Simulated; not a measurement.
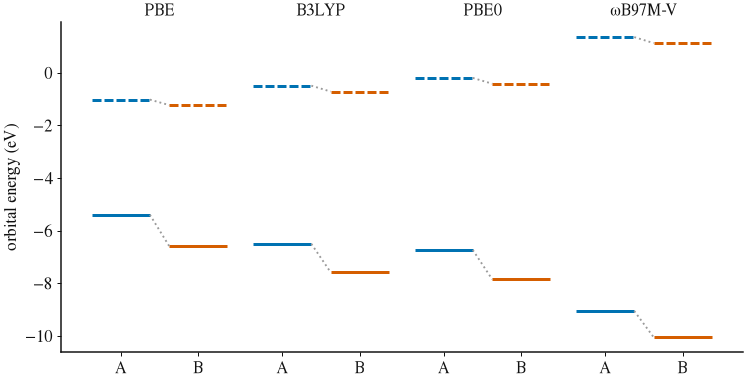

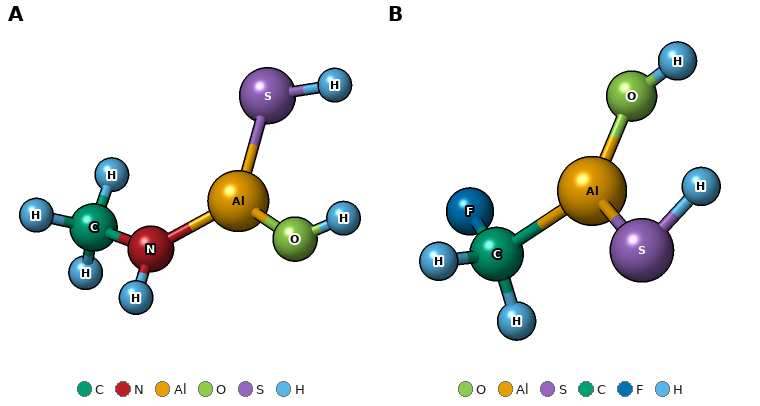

One change: A, CH₆AlNOS (SMILES C[NH][Al]([OH])[SH]), becomes B, CH₄AlFOS (SMILES [OH][Al]([SH])[CH2]F). CH₄N (bound through N) on Al is replaced by CH₂F (bound through C). HOMO (solid) and LUMO (dashed) computed in def2-TZVPP at PBE0-D4/def2-TZVP geometries, both minima by their frequencies, gas phase. Empty levels above zero depend strongly on the basis.

> What does the change do to HOMO and LUMO?

PBE: the HOMO falls by 1.19 eV, the LUMO falls by 0.21 eV, and the separation goes from 4.38 to 5.36 eV. B3LYP: the HOMO falls by 1.09 eV, the LUMO falls by 0.22 eV, and the separation goes from 6.01 to 6.87 eV. PBE0: the HOMO falls by 1.12 eV, the LUMO falls by 0.22 eV, and the separation goes from 6.54 to 7.44 eV. ωB97M-V: the HOMO falls by 1.00 eV, the LUMO falls by 0.23 eV, and the separation goes from 10.41 to 11.18 eV.

> Do the functionals agree on the effect?

They agree on the direction for both levels; the HOMO shift lies between −1.19 and −1.00 eV and the LUMO shift between −0.23 and −0.21 eV, while the separations themselves differ by up to 6.0 eV between functionals.

Note: one conformer of each flexible molecule.
